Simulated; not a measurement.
# Geometry relaxation of SnIr2 (part 1 of 3)

SnIr2 (P6/mmm, 3 atoms in the cell), computed with DFT PBE, scalar-relativistic, plane waves, PAW, no spin polarisation.

The structure was built on a prototype by a generator; it need not be a known phase. It belongs to a series of runs on one base structure; here: AlB2 type (P6/mmm, No. 191).

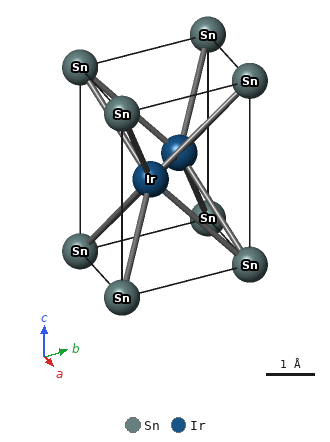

**Figure 1.** The structure as given in the input (ball-and-stick view of the cell of the calculation, seen slightly off an axis). Near neighbours in the crystal (not all of them lie inside the picture): Sn has 12 Ir at 2.96 Å; Ir has 3 Ir at 2.16 Å and 6 Sn at 2.96 Å.

## Input file
```yaml
crystal:
  lattice:
    - [3.7490349829, 0.0, 0.0]
    - [-1.8745174915, 3.2467595349, 0.0]
    - [0.0, 0.0, 4.0479613603]
  atoms:
    - { symbol: Sn, position: [0.0, 0.0, 0.0] }
    - { symbol: Ir, position: [0.3333333333, 0.6666666667, 0.5] }
    - { symbol: Ir, position: [0.6666666667, 0.3333333333, 0.5] }
basis:
  ecutwfc: 420
kpoints:
  mp_grid: { grid: [6, 6, 4] }
hamiltonian:
  xc: pbe
scf:
  occupations: { method: gaussian, width: 0.1 }
  lower_state_search: "off"
output:
  forces: true
  stress: true
  eigenvalues: true
relax:
  adjacent_minimum: "off"
  f_tol: 0.04
  max_steps: 70
  cell: { stress_tol: 0.4 }
```

Run on 1 thread of Arm Neoverse V1, 24 GiB of memory available, shared host.

Launched with:
```bash
dft run input.yaml --threads 1 --pin off --max-ram 2560MiB --backend cpu --events-out ev --progress --plain --runs-dir out
```

## What the program printed
```
Engine: dft, aarch64-unknown-linux-gnu
Pseudopotentials: kind: paw
Pseudopotential: Sn, paw, valence charge 14, recommended cutoff 420 eV (normal), Sn.paw
Pseudopotential: Ir, paw, valence charge 17, recommended cutoff 420 eV (normal), Ir.paw
Functional definition: PBE
  parameter kappa = 0.804
  parameter beta = 0.06672455060314922
  exchange = pbe_x(kappa = kappa, mu = beta*pi^2/3)
  correlation = pbe_c(beta = beta)
Crystal: 3 atoms, lattice volume = 49.273 Å³
Basis set: ecut = 420 eV, 973 PW (Γ), exchange–correlation on 54×54×60 points (8 copies of the dense FFT grid, shifted against one another)
Bands: 29, of which v1, the nominal top of the filled ones, is band 24 counted from 1 (23 counted from 0)
Symmetry: 24 space group operations
Space group: P6/mmm (ITA 191), of the structure as read, at distance tolerance 3.7e-5 Å
k-points: 21 of 144
Non-local potential: Sn, projectors of the file, l = 0: 2, l = 1: 2, l = 2: 2, l = 3: 2
Non-local potential: Ir, projectors of the file, l = 0: 3, l = 1: 2, l = 2: 2, l = 3: 1
PAW form: soft (Blöchl's): semilocal exchange-correlation on the pseudo side does not see the compensation charge
PAW one-centre angular grid: Sn, 590 points (default); XC on 64 Gauss nodes
PAW one-centre angular grid: Ir, 590 points (default); XC on 64 Gauss nodes
Initial density: superposition of atomic densities (neutral atoms: chi_scale 0, normalization atom), corrected by the library's trained network
Initial wavefunctions: pseudopotential atomic-orbital guess
Functional: x = pbe(κ = 0.804, μ = 0.2195149727645171), c = pbe(β = 0.06672455060314922)
SCF iter   1: F=—  HF=-29889.498054 eV  |F-HF|=—  |Δ(HF+E_count)|=         —  Δρ=1.50e-2  dr2=1.07e-1  ethr=1.77e-3  ⟨swp⟩=5.7  Hψ=2429  notcnv=0
preconditioner: auto → Kerker (q_TF=auto, 2.716 Å⁻¹)  [metal: Δε(μ)=0.050 eV  Ē_g=13.463 eV  σ=0.100 eV  W_gap=0.27  n_scr=20 (ndim 8)  ℏωp=29.9 eV  f_vac=0.000  D(μ)=3.68/eV (n_scr^D=40)]
SCF iter   2: F=—  HF=-29889.480058 eV  |F-HF|=—  |Δ(HF+E_count)|=   1.80e-2  Δρ=8.52e-3  dr2=4.09e-2  ethr=2.23e-4  ⟨swp⟩=1.0  Hψ=777  notcnv=0
SCF iter   3: F=—  HF=-29889.468995 eV  |F-HF|=—  |Δ(HF+E_count)|=   1.11e-2  Δρ=1.07e-3  dr2=1.21e-3  ethr=8.53e-5  ⟨swp⟩=2.1  Hψ=738  notcnv=0
SCF iter   4: F=—  HF=-29889.468727 eV  |F-HF|=—  |Δ(HF+E_count)|=   2.68e-4  Δρ=3.19e-4  dr2=7.03e-5  ethr=2.52e-6  ⟨swp⟩=2.1  Hψ=793  notcnv=0
SCF iter   5: F=—  HF=-29889.468683 eV  |F-HF|=—  |Δ(HF+E_count)|=   4.45e-5  Δρ=8.08e-5  dr2=3.11e-6  ethr=1.46e-7  ⟨swp⟩=2.3  Hψ=853  notcnv=0
SCF iter   6: F=—  HF=-29889.468683 eV  |F-HF|=—  |Δ(HF+E_count)|=   1.50e-7  Δρ=2.16e-5  dr2=2.18e-7  ethr=6.49e-9  ⟨swp⟩=2.1  Hψ=889  notcnv=0
SCF iter   7: F=-29889.468683 eV  HF=-29889.468683 eV  |F-HF|=9.72e-9  |Δ(HF+E_count)|=   5.99e-9  Δρ=5.29e-6  dr2=2.27e-8  ethr=2.08e-10  ⟨swp⟩=6.6  Hψ=2313  notcnv=0
SCF 1 converged in 7 iterations: F = -29889.468683 eV  dr2 = 2.27e-8
  greatest PAW one-centre occupation: 1.003 electrons in one spin orbital (limit 2), on the Ir atom at site 2 (counted from 0), in its partial waves of l = 1
relax step   1: F+E_penalty+E_count = -29889.46868306 eV  Δ(F+E_penalty+E_count) = +0.000e0 eV  max|allowed force component| = 2.698e-17 eV/Å  Δτ_max = 0.0000 Å  P = +80.024 GPa  Ω = 49.273 Å³  (7 SCF iters, dr2 threshold 1.00e-7 eV, accepted)
Crystal: 3 atoms, lattice volume = 54.341 Å³
Basis set: ecut = 420 eV, 1105 PW (Γ), exchange–correlation on 54×54×60 points (8 copies of the dense FFT grid, shifted against one another)
Initial density: handed on by an earlier stage of this run
Initial wavefunctions: those handed on with the density
iter 1 solved again at ethr=4.53e-5 eV; its pass at ethr=3.10e-3 eV (dr2=2.18e-2 eV) is discarded
SCF iter   1: F=—  HF=-29891.998050 eV  |F-HF|=—  |Δ(HF+E_count)|=         —  Δρ=6.43e-3  dr2=2.13e-2  ethr=4.53e-5  ⟨swp⟩=1.0  Hψ=3400  notcnv=0
preconditioner: auto → Kerker (q_TF=auto, 2.672 Å⁻¹)  [metal: Δε(μ)=0.040 eV  Ē_g=12.763 eV  σ=0.100 eV  W_gap=0.22  n_scr=20 (ndim 8)  ℏωp=28.5 eV  f_vac=0.000  D(μ)=3.33/eV (n_scr^D=28)]
SCF iter   2: F=—  HF=-29891.996993 eV  |F-HF|=—  |Δ(HF+E_count)|=   1.06e-3  Δρ=3.49e-3  dr2=6.57e-3  ethr=4.44e-5  ⟨swp⟩=1.0  Hψ=609  notcnv=0
SCF iter   3: F=—  HF=-29891.996173 eV  |F-HF|=—  |Δ(HF+E_count)|=   8.21e-4  Δρ=4.92e-4  dr2=1.31e-4  ethr=1.37e-5  ⟨swp⟩=2.0  Hψ=806  notcnv=0
SCF iter   4: F=—  HF=-29891.996173 eV  |F-HF|=—  |Δ(HF+E_count)|=   2.04e-7  Δρ=1.23e-4  dr2=9.17e-6  ethr=2.74e-7  ⟨swp⟩=2.7  Hψ=1059  notcnv=0
SCF iter   5: F=—  HF=-29891.996172 eV  |F-HF|=—  |Δ(HF+E_count)|=   6.13e-7  Δρ=4.42e-5  dr2=1.05e-6  ethr=1.91e-8  ⟨swp⟩=2.0  Hψ=829  notcnv=0
SCF iter   6: F=-29891.996172 eV  HF=-29891.996172 eV  |F-HF|=5.13e-9  |Δ(HF+E_count)|=   1.05e-7  Δρ=9.50e-6  dr2=4.46e-8  ethr=6.25e-10  ⟨swp⟩=5.4  Hψ=2368  notcnv=0
SCF 2 converged in 6 iterations: F = -29891.996172 eV  dr2 = 4.46e-8
  greatest PAW one-centre occupation: 1.000 electrons in one spin orbital (limit 2), on the Ir atom at site 2 (counted from 0), in its partial waves of l = 1
relax step   2: F+E_penalty+E_count = -29891.99617243 eV  Δ(F+E_penalty+E_count) = -2.527e0 eV  max|allowed force component| = 3.701e-17 eV/Å  Δτ_max = 0.0000 Å  P = +34.315 GPa  Ω = 54.341 Å³  energy of the carried Pulay correction = -3.199e-3 eV  (6 SCF iters, dr2 threshold 3.00e-7 eV, accepted)
Crystal: 3 atoms, lattice volume = 56.376 Å³
Basis set: ecut = 420 eV, 1117 PW (Γ), exchange–correlation on 54×54×60 points (8 copies of the dense FFT grid, shifted against one another)
iter 1 solved again at ethr=4.91e-5 eV; its pass at ethr=3.10e-3 eV (dr2=2.36e-2 eV) is discarded
SCF iter   1: F=—  HF=-29893.089827 eV  |F-HF|=—  |Δ(HF+E_count)|=         —  Δρ=6.21e-3  dr2=2.35e-2  ethr=4.91e-5  ⟨swp⟩=1.7  Hψ=3285  notcnv=0
preconditioner: auto → Kerker (q_TF=auto, 2.656 Å⁻¹)  [metal: Δε(μ)=0.012 eV  Ē_g=12.388 eV  σ=0.100 eV  W_gap=0.07  n_scr=20 (ndim 8)  ℏωp=28.0 eV  f_vac=0.000  D(μ)=4.28/eV (n_scr^D=58)]
SCF iter   2: F=—  HF=-29893.087939 eV  |F-HF|=—  |Δ(HF+E_count)|=   1.89e-3  Δρ=3.58e-3  dr2=9.04e-3  ethr=4.89e-5  ⟨swp⟩=1.0  Hψ=609  notcnv=0
SCF iter   3: F=—  HF=-29893.086428 eV  |F-HF|=—  |Δ(HF+E_count)|=   1.51e-3  Δρ=6.78e-4  dr2=3.87e-4  ethr=1.88e-5  ⟨swp⟩=2.1  Hψ=798  notcnv=0
SCF iter   4: F=—  HF=-29893.086366 eV  |F-HF|=—  |Δ(HF+E_count)|=   6.12e-5  Δρ=1.82e-4  dr2=2.87e-5  ethr=8.06e-7  ⟨swp⟩=2.3  Hψ=875  notcnv=0
SCF iter   5: F=—  HF=-29893.086383 eV  |F-HF|=—  |Δ(HF+E_count)|=   1.70e-5  Δρ=6.21e-5  dr2=2.78e-6  ethr=5.97e-8  ⟨swp⟩=2.0  Hψ=925  notcnv=0
SCF iter   6: F=-29893.086383 eV  HF=-29893.086383 eV  |F-HF|=4.63e-8  |Δ(HF+E_count)|=   1.21e-7  Δρ=1.62e-5  dr2=1.48e-7  ethr=6.25e-10  ⟨swp⟩=6.7  Hψ=2686  notcnv=0
SCF 3 converged in 6 iterations: F = -29893.086383 eV  dr2 = 1.48e-7
  greatest PAW one-centre occupation: 1.000 electrons in one spin orbital (limit 2), on the Ir atom at site 2 (counted from 0), in its partial waves of l = 0
relax step   3: F+E_penalty+E_count = -29893.08638323 eV  Δ(F+E_penalty+E_count) = -1.090e0 eV  max|allowed force component| = 1.156e-17 eV/Å  Δτ_max = 0.0000 Å  P = +12.505 GPa  Ω = 56.376 Å³  energy of the carried Pulay correction = -4.470e-3 eV  (6 SCF iters, dr2 threshold 3.00e-7 eV, accepted)
Crystal: 3 atoms, lattice volume = 56.908 Å³
Basis set: ecut = 420 eV, 1123 PW (Γ), exchange–correlation on 54×54×60 points (8 copies of the dense FFT grid, shifted against one another)
iter 1 solved again at ethr=1.40e-5 eV; its pass at ethr=3.10e-3 eV (dr2=6.73e-3 eV) is discarded
SCF iter   1: F=—  HF=-29893.345150 eV  |F-HF|=—  |Δ(HF+E_count)|=         —  Δρ=7.05e-3  dr2=6.88e-3  ethr=1.40e-5  ⟨swp⟩=1.9  Hψ=3318  notcnv=0
preconditioner: auto → Kerker (q_TF=auto, 2.652 Å⁻¹)  [metal: Δε(μ)=0.019 eV  Ē_g=12.231 eV  σ=0.100 eV  W_gap=0.11  n_scr=20 (ndim 8)  ℏωp=27.8 eV  f_vac=0.000  D(μ)=5.54/eV (n_scr^D=70)]
SCF iter   2: F=—  HF=-29893.344854 eV  |F-HF|=—  |Δ(HF+E_count)|=   2.96e-4  Δρ=3.78e-3  dr2=2.47e-3  ethr=1.40e-5  ⟨swp⟩=1.0  Hψ=609  notcnv=0
SCF iter   3: F=—  HF=-29893.344751 eV  |F-HF|=—  |Δ(HF+E_count)|=   1.02e-4  Δρ=3.85e-4  dr2=1.29e-4  ethr=5.15e-6  ⟨swp⟩=1.2  Hψ=617  notcnv=0
SCF iter   4: F=—  HF=-29893.344737 eV  |F-HF|=—  |Δ(HF+E_count)|=   1.42e-5  Δρ=1.09e-4  dr2=1.13e-5  ethr=2.70e-7  ⟨swp⟩=2.3  Hψ=876  notcnv=0
SCF iter   5: F=—  HF=-29893.344735 eV  |F-HF|=—  |Δ(HF+E_count)|=   2.51e-6  Δρ=4.01e-5  dr2=1.11e-6  ethr=2.35e-8  ⟨swp⟩=2.0  Hψ=919  notcnv=0
SCF iter   6: F=-29893.344735 eV  HF=-29893.344735 eV  |F-HF|=8.98e-9  |Δ(HF+E_count)|=   7.40e-8  Δρ=8.07e-6  dr2=4.54e-8  ethr=6.25e-10  ⟨swp⟩=5.6  Hψ=2432  notcnv=0
SCF 4 converged in 6 iterations: F = -29893.344735 eV  dr2 = 4.54e-8
relax step   4: F+E_penalty+E_count = -29893.34473463 eV  Δ(F+E_penalty+E_count) = -2.584e-1 eV  max|allowed force component| = 5.397e-17 eV/Å  Δτ_max = 0.0000 Å  P = +3.477 GPa  Ω = 56.908 Å³  energy of the carried Pulay correction = -4.833e-3 eV  (6 SCF iters, dr2 threshold 3.00e-7 eV, accepted)
Crystal: 3 atoms, lattice volume = 55.856 Å³
Basis set: ecut = 420 eV, 1097 PW (Γ), exchange–correlation on 54×54×60 points (8 copies of the dense FFT grid, shifted against one another)
iter 1 solved again at ethr=4.58e-5 eV; its pass at ethr=3.10e-3 eV (dr2=2.20e-2 eV) is discarded
SCF iter   1: F=—  HF=-29893.471123 eV  |F-HF|=—  |Δ(HF+E_count)|=         —  Δρ=1.33e-2  dr2=2.15e-2  ethr=4.58e-5  ⟨swp⟩=1.4  Hψ=3286  notcnv=0
preconditioner: auto → Kerker (q_TF=auto, 2.660 Å⁻¹)  [metal: Δε(μ)=0.002 eV  Ē_g=12.258 eV  σ=0.100 eV  W_gap=0.01  n_scr=20 (ndim 8)  ℏωp=28.1 eV  f_vac=0.000  D(μ)=4.47/eV (n_scr^D=46)]
SCF iter   2: F=—  HF=-29893.468156 eV  |F-HF|=—  |Δ(HF+E_count)|=   2.97e-3  Δρ=7.05e-3  dr2=6.41e-3  ethr=4.49e-5  ⟨swp⟩=1.0  Hψ=609  notcnv=0
SCF iter   3: F=—  HF=-29893.467198 eV  |F-HF|=—  |Δ(HF+E_count)|=   9.58e-4  Δρ=4.36e-4  dr2=7.32e-5  ethr=1.34e-5  ⟨swp⟩=1.0  Hψ=609  notcnv=0
SCF iter   4: F=—  HF=-29893.467203 eV  |F-HF|=—  |Δ(HF+E_count)|=   4.37e-6  Δρ=8.89e-5  dr2=5.35e-6  ethr=1.53e-7  ⟨swp⟩=2.2  Hψ=838  notcnv=0
SCF iter   5: F=—  HF=-29893.467202 eV  |F-HF|=—  |Δ(HF+E_count)|=   4.22e-7  Δρ=2.48e-5  dr2=3.87e-7  ethr=1.11e-8  ⟨swp⟩=2.1  Hψ=887  notcnv=0
SCF iter   6: F=-29893.467202 eV  HF=-29893.467202 eV  |F-HF|=1.64e-8  |Δ(HF+E_count)|=   6.59e-8  Δρ=6.37e-6  dr2=3.30e-8  ethr=6.25e-10  ⟨swp⟩=5.0  Hψ=2371  notcnv=0
SCF 5 converged in 6 iterations: F = -29893.467202 eV  dr2 = 3.30e-8
relax step   5: F+E_penalty+E_count = -29893.46720205 eV  Δ(F+E_penalty+E_count) = -1.225e-1 eV  max|allowed force component| = 3.701e-17 eV/Å  Δτ_max = 0.0000 Å  P = +0.304 GPa  Ω = 55.856 Å³  energy of the carried Pulay correction = -4.291e-3 eV  (6 SCF iters, dr2 threshold 3.00e-7 eV, accepted)
Crystal: 3 atoms, lattice volume = 53.934 Å³
Basis set: ecut = 420 eV, 1049 PW (Γ), exchange–correlation on 54×54×60 points (8 copies of the dense FFT grid, shifted against one another)
iter 1 solved again at ethr=5.81e-5 eV; its pass at ethr=3.10e-3 eV (dr2=2.79e-2 eV) is discarded
SCF iter   1: F=—  HF=-29893.612390 eV  |F-HF|=—  |Δ(HF+E_count)|=         —  Δρ=1.38e-2  dr2=2.68e-2  ethr=5.81e-5  ⟨swp⟩=1.7  Hψ=3176  notcnv=0
preconditioner: auto → Kerker (q_TF=auto, 2.676 Å⁻¹)  [metal: Δε(μ)=0.085 eV  Ē_g=12.410 eV  σ=0.100 eV  W_gap=0.45  n_scr=20 (ndim 8)  ℏωp=28.6 eV  f_vac=0.000  D(μ)=3.43/eV (n_scr^D=32)]
SCF iter   2: F=—  HF=-29893.608094 eV  |F-HF|=—  |Δ(HF+E_count)|=   4.30e-3  Δρ=7.12e-3  dr2=7.37e-3  ethr=5.58e-5  ⟨swp⟩=1.0  Hψ=609  notcnv=0
SCF iter   3: F=—  HF=-29893.606798 eV  |F-HF|=—  |Δ(HF+E_count)|=   1.30e-3  Δρ=5.20e-4  dr2=6.34e-5  ethr=1.54e-5  ⟨swp⟩=1.3  Hψ=616  notcnv=0
SCF iter   4: F=—  HF=-29893.606808 eV  |F-HF|=—  |Δ(HF+E_count)|=   1.03e-5  Δρ=8.57e-5  dr2=2.27e-6  ethr=1.32e-7  ⟨swp⟩=2.0  Hψ=941  notcnv=0
iter 5 did not close the SCF: its close was put off for the readings that it lacked (scf_convergence_deferred on its scf_iter line)
SCF iter   5: F=-29893.606808 eV  HF=-29893.606809 eV  |F-HF|=3.18e-8  |Δ(HF+E_count)|=   3.85e-7  Δρ=1.93e-5  dr2=1.56e-7  ethr=4.72e-9  ⟨swp⟩=2.0  Hψ=784  notcnv=0
SCF iter   6: F=-29893.606809 eV  HF=-29893.606809 eV  |F-HF|=4.77e-10  |Δ(HF+E_count)|=   1.35e-8  Δρ=5.14e-6  dr2=7.00e-9  ethr=3.25e-10  ⟨swp⟩=3.0  Hψ=2422  notcnv=0
SCF 6 converged in 6 iterations: F = -29893.606809 eV  dr2 = 7.00e-9
relax step   6: F+E_penalty+E_count = -29893.60680852 eV  Δ(F+E_penalty+E_count) = -1.396e-1 eV  max|allowed force component| = 7.401e-17 eV/Å  Δτ_max = 0.0000 Å  P = +0.285 GPa  Ω = 53.934 Å³  energy of the carried Pulay correction = -3.216e-3 eV  (6 SCF iters, dr2 threshold 3.00e-7 eV, accepted)
Crystal: 3 atoms, lattice volume = 52.030 Å³
Basis set: ecut = 420 eV, 1001 PW (Γ), exchange–correlation on 54×54×60 points (8 copies of the dense FFT grid, shifted against one another)
iter 1 solved again at ethr=2.86e-5 eV; its pass at ethr=3.10e-3 eV (dr2=1.37e-2 eV) is discarded
```

Cost: the PBE cell relaxation behind this (3 atoms in its input) took 31 s on one thread of Arm Neoverse V1. The machine was shared with other jobs. The program was a development build.
